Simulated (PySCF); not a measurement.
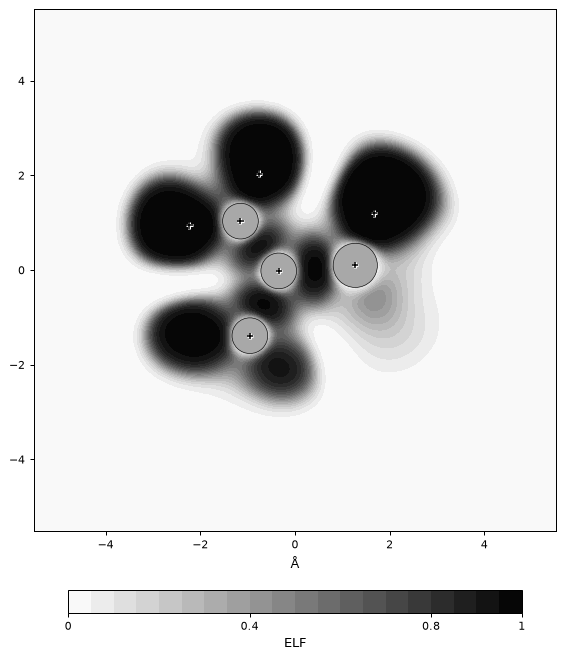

The ELF on a plane through atoms (crosses mark nuclei in the plane; grey discs cover the cores).

Theory: PBE0/pcSseg-1, SCF density, gas phase, non-relativistic (PySCF 2.14.0).

Candidates:
A. CH₉NSi₂
B. C₅H₉BClN
C. C₃H₁₁ClOSi₃

Q: Which candidate gave the map?

A: Candidate B: C₅H₉BClN on the plane of atoms C1, C2 and C7, which holds C, B and H. C–C (1.33 Å): the ELF peaks at about 0.90 between the atoms: a multiple bond. C–B (1.62 Å): the ELF peaks at about 1 between the atoms: a covalent bond.

Cost: 3 timed runs behind this (PBE0/pcSseg-1 NMR shielding; inputs of 13 to 19 atoms) took 34 s to 2 min of wall time each, on one thread of Intel Xeon at 2.7 GHz. The hosts were shared with other jobs.
